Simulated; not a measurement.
Single-point calculation of YSb

- system: YSb (Fm-3m, 2 atoms in the cell)
- method: DFT PBE, scalar-relativistic, plane waves, PAW, no spin polarisation

Figures and captions count atoms from 1; the log counts them from 0 in places.

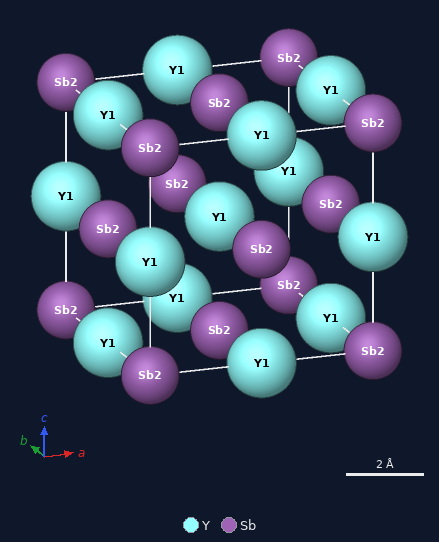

Figure 1. The input geometry (spheres-only view of the cell 4 times as large as that of the calculation, set on its symmetry axes, seen at an oblique angle; atoms are numbered from 1 in the order of the input).

## The input
```yaml
crystal:
  lattice:
    - [0.0, 3.1052830829, 3.1052830829]
    - [3.1052830829, 0.0, 3.1052830829]
    - [3.1052830829, 3.1052830829, 0.0]
  atoms:
    - { symbol: "Y", position: [0.5, 0.5, 0.5] }
    - { symbol: Sb, position: [0.0, 0.0, 0.0] }
basis:
  ecutwfc: 420
  ecutrho_ratio: 4
kpoints:
  mp_grid: { grid: [10, 10, 10] }
hamiltonian:
  xc: pbe
scf:
  occupations: { method: gaussian, width: 0.05 }
output:
  forces: true
  stress: true
  eigenvalues: true
```

Run on 8 threads of AMD EPYC (Zen 3), 32 GiB of memory available, shared host.

Launched with:
```bash
dft run input.yaml --threads 8 --pin off --max-ram 15360MiB --backend cpu --events-out ev --progress --plain --runs-dir out
```

## Output
```
Engine: dft, x86_64-unknown-linux-gnu
Pseudopotentials: kind: paw
Pseudopotential: Y, paw, valence charge 11, recommended cutoff 420 eV (normal), Y.paw
Pseudopotential: Sb, paw, valence charge 15, recommended cutoff 420 eV (normal), Sb.paw
Functional definition: PBE
  parameter kappa = 0.804
  parameter beta = 0.06672455060314922
  exchange = pbe_x(kappa = kappa, mu = beta*pi^2/3)
  correlation = pbe_c(beta = beta)
Crystal: 2 atoms, lattice volume = 59.887 Å³
Basis set: ecut = 420 eV, 1211 PW (Γ), exchange–correlation on 60×60×60 points (8 copies of the dense FFT grid, shifted against one another)
Bands: 17, of which v1, the nominal top of the filled ones, is band 13 counted from 1 (12 counted from 0)
Symmetry: 48 space group operations
Space group: Fm-3m (ITA 225), of the structure as read, at distance tolerance 3.9e-5 Å
k-points: 47 of 1000
Non-local potential: Y, projectors of the file, l = 0: 3, l = 1: 2, l = 2: 2, l = 3: 1
Non-local potential: Sb, projectors of the file, l = 0: 2, l = 1: 2, l = 2: 2, l = 3: 2
PAW form: soft (Blöchl's): semilocal exchange-correlation on the pseudo side does not see the compensation charge
PAW one-centre angular grid: Y, 590 points (default); XC on 64 Gauss nodes
PAW one-centre angular grid: Sb, 590 points (default); XC on 64 Gauss nodes
Initial density: superposition of atomic densities (neutral atoms: chi_scale 0, normalization atom), corrected by the library's trained network
Initial wavefunctions: pseudopotential atomic-orbital guess
Functional: x = pbe(κ = 0.804, μ = 0.2195149727645171), c = pbe(β = 0.06672455060314922)
SCF iter   1: F=—  HF=-10335.519720 eV  |F-HF|=—  |Δ(HF+E_count)|=         —  Δρ=1.15e-3  dr2=8.44e-4  ethr=1.77e-3  ⟨swp⟩=6.0  Hψ=4040  notcnv=0
preconditioner: auto → none  [insulator: Δε(μ)=0.067 eV  Ē_g=6.376 eV  σ=0.050 eV  W_gap=0.65  n_scr=14 (ndim 8)  ℏωp=13.6 eV  f_vac=0.000  D(μ)=0.54/eV (n_scr^D=0)  ε∞_Penn≈5.5]
SCF iter   2: F=—  HF=-10335.518864 eV  |F-HF|=—  |Δ(HF+E_count)|=   8.56e-4  Δρ=6.69e-4  dr2=3.02e-4  ethr=3.25e-6  ⟨swp⟩=2.3  Hψ=1848  notcnv=0
SCF iter   3: F=—  HF=-10335.518808 eV  |F-HF|=—  |Δ(HF+E_count)|=   5.63e-5  Δρ=3.47e-4  dr2=3.05e-5  ethr=1.16e-6  ⟨swp⟩=3.0  Hψ=1285  notcnv=0
SCF iter   4: F=—  HF=-10335.518855 eV  |F-HF|=—  |Δ(HF+E_count)|=   4.68e-5  Δρ=9.67e-5  dr2=3.37e-6  ethr=1.17e-7  ⟨swp⟩=2.0  Hψ=1362  notcnv=0
SCF iter   5: F=—  HF=-10335.518854 eV  |F-HF|=—  |Δ(HF+E_count)|=   1.15e-6  Δρ=3.13e-5  dr2=4.43e-7  ethr=1.30e-8  ⟨swp⟩=2.0  Hψ=1216  notcnv=0
SCF iter   6: F=-10335.518854 eV  HF=-10335.518854 eV  |F-HF|=1.64e-8  |Δ(HF+E_count)|=   8.20e-8  Δρ=6.64e-6  dr2=1.52e-8  ethr=3.85e-10  ⟨swp⟩=5.4  Hψ=3131  notcnv=0
SCF 1 converged in 6 iterations: F = -10335.518854 eV  dr2 = 1.52e-8
  greatest PAW one-centre occupation: 0.995 electrons in one spin orbital (limit 2), on the Sb atom at site 1 (counted from 0), in its partial waves of l = 2
```

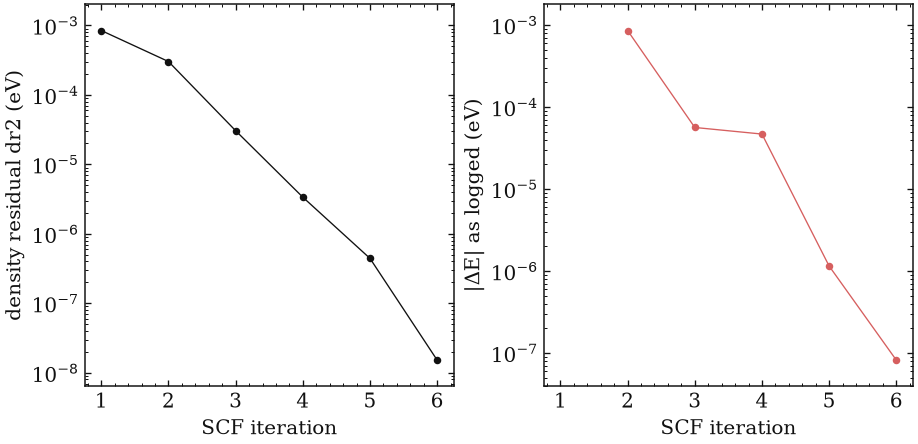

Figure 2. Convergence of the self-consistent field: density residual dr2 and size of the energy change against the SCF iteration. The residual falls at every step.

```
SCF converged after 6 iterations
Free energy (F): -10335.518854 eV
Harris-Foulkes:  -10335.518854 eV  (|F-HF|=1.64e-8)
Internal energy: -10335.518158 eV  (E = F + TS)
E sigma→0 (E₀):  -10335.518506 eV
Entropy (-TS):   -0.000696 eV (-0.348 meV/atom)
Fermi energy:    9.980998 eV
--- Per-component energies (eV) ---
  E_band       = -275.023128
  E_kinetic    = 512.866536
  E_local      = -2227.386305  (includes V_loc(G=0)·N_el)
  E_nonlocal   = 412.972311
  E_hartree    = 936.950404
  E_xc         = -312.577015
  E_vxc        = -296.515266  (∫ρ·V_xc dr)
  E_paw        = -7402.403421  (= ΣΔE_a)
  E_vpaw       = -550.856527  (= ΣTr[D̂ρ^β])
  E_aug_tail   = 0.000002  (compensation charges beyond the density's cutoff)
  E_ewald      = -2255.940669
  E_smearing   = -0.000696  (= −TS)
  E_closure    = -0.000000  (closes the sum)
  Σ components = -10335.518854   (vs F -10335.518854, Δ=0.00e0)
--- Forces (eV/Å), atoms counted from 1 ---
  atom   1  Y      0.00000000     0.00000000    -0.00000000
  atom   2  Sb    -0.00000000    -0.00000000     0.00000000
  max |Σ_I F_I| component: 4.13e-29 eV/Å
--- Stress (GPa, compression-positive) ---
       -0.171417      -0.000000      -0.000000
        0.000000      -0.171417       0.000000
       -0.000000       0.000000      -0.171417
  P = ⅓ Tr σ = -0.1714 GPa (-1.714 kbar)
--- Band table (eV; the first three rows and the last of 47) ---
  k-point 0: bands = ["-33.0227", "-18.0791", "-18.0791", "-18.0475", "-18.0475", "-18.0475", "-12.9823", "-12.9823", "-12.9823", "0.0927", "10.6095", "10.6095", "10.6095", "11.0023", "11.0023", "11.0023", "11.5741"]
  k-point 1: bands = ["-33.0222", "-18.0797", "-18.0797", "-18.0475", "-18.0473", "-18.0473", "-12.9914", "-12.9815", "-12.9815", "0.1948", "9.5911", "9.9497", "9.9497", "11.1837", "11.1837", "11.4008", "12.3228"]
  k-point 2: bands = ["-33.0211", "-18.0813", "-18.0813", "-18.0473", "-18.0466", "-18.0466", "-13.0152", "-12.9795", "-12.9795", "0.4839", "8.2371", "9.1861", "9.1861", "11.5088", "11.5088", "11.6032", "13.5394"]
  k-point 46: bands = ["-33.0169", "-18.0817", "-18.0769", "-18.0469", "-18.0447", "-18.0422", "-13.0430", "-13.0289", "-13.0067", "1.4116", "7.3248", "7.7497", "7.7912", "11.6552", "12.6183", "12.6947", "13.4211"]
```

## Summary

```json
{"quantity": "outcome", "value": "converged"}
{"quantity": "space group (tolerance 0.01 Å)", "value": "Fm-3m (225)"}
{"quantity": "electrons treated", "value": "26"}
{"quantity": "free energy", "value": "−10335.5189 eV"}
{"quantity": "Fermi energy", "value": "9.981 eV"}
{"quantity": "gap on the k-point mesh", "value": "none (metallic)"}
{"quantity": "pressure", "value": "−0.17 GPa"}
{"quantity": "largest force (length of the vector)", "value": "under 0.001 eV/Å"}
{"quantity": "wall time", "value": "0.76 s (CPU time 3.7 s)"}
{"quantity": "peak memory", "value": "0.47 GiB"}
```
